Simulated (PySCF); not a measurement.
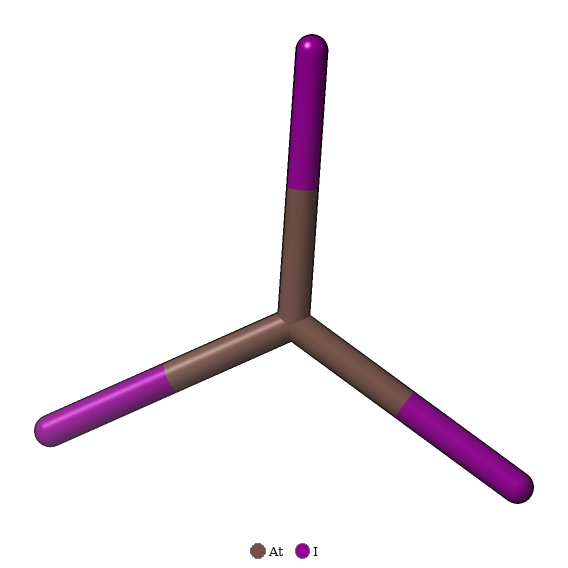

Every bond is drawn as one stick, whatever its order.

The computed structure is the end point of a PBE0/def2-TZVP with core potentials optimisation.

Identify the structure.

The molecule is AtI₃. The point group is D3h. All atoms lie on one plane. Coordination: 1 At trigonal planar.

More results for the same structure follow; atom numbers are the same in all pictures, views and colours differ.

## Electronic properties

Properties computed with RKS-based PBE0, At def2-TZVP with ECP60, I def2-TZVP with ECP28; scalar-relativistic core potentials; density fitting (PySCF 2.14.0).

> Give the mean static polarisability at this level.

179.2 bohr³.

> Give the harmonic zero-point energy at this level.

3.4 kJ/mol.

> Estimate the LUMO energy (Kohn–Sham orbital).

−4.14 eV.

> Estimate the HOMO energy (Kohn–Sham orbital).

−7.35 eV.

## Vibrations

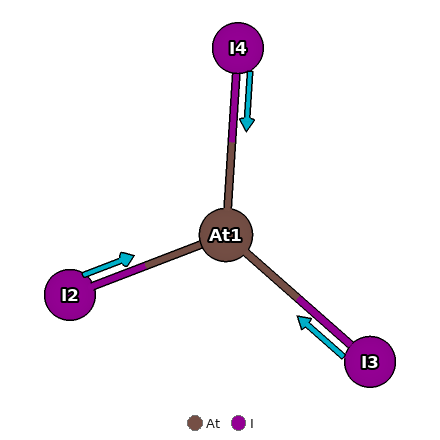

The arrows show one normal mode. Harmonic vibrations computed with RKS-based PBE0, At def2-TZVP with ECP60, I def2-TZVP with ECP28; scalar-relativistic core potentials; density fitting (PySCF 2.14.0) at a stationary point of the same level.

> Describe the motion.

Mostly in-phase stretching of 3 At–I bonds.

> Estimate its harmonic wavenumber.

134 cm⁻¹, symmetry a1' in D3h, infrared intensity 0.0 km/mol; it is mode 4 of 6 counted from the lowest.

## Charges

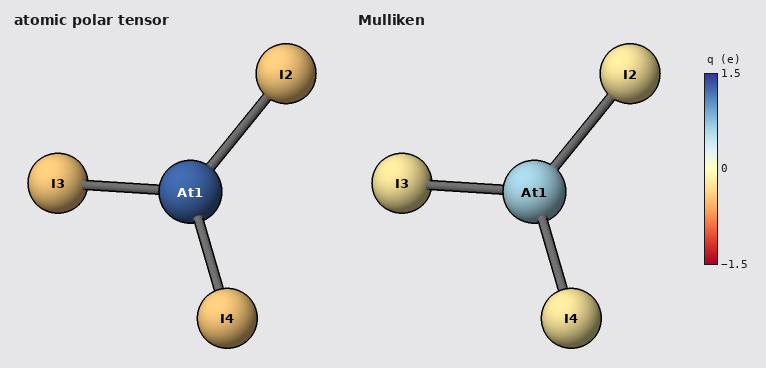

Atomic charges of one calculation by 2 schemes, on one colour scale. Level of theory: PBE0/def2-TZVP, core potentials on At, I (PySCF 2.14.0).

> Which scheme gives the most polar picture (largest mean size of the charges)?

The atomic polar tensor charges are the largest in size here.

List the charges (e), one line for each set of equivalent atoms.

```json
{"atom": "At1", "atomic polar tensor": "1.25", "Mulliken": "0.61"}
{"atom": "I2, I3, I4", "atomic polar tensor": "−0.42", "Mulliken": "−0.20"}
```

Mulliken values depend strongly on the basis set and can even reverse the polarity of a bond. Its softest mode lies under 30 cm⁻¹, so another, bent or twisted shape can't be ruled out.

Timing: the PySCF run behind this (4 atoms in its input) took 1.8 min of wall time on 8 threads (processor not recorded).
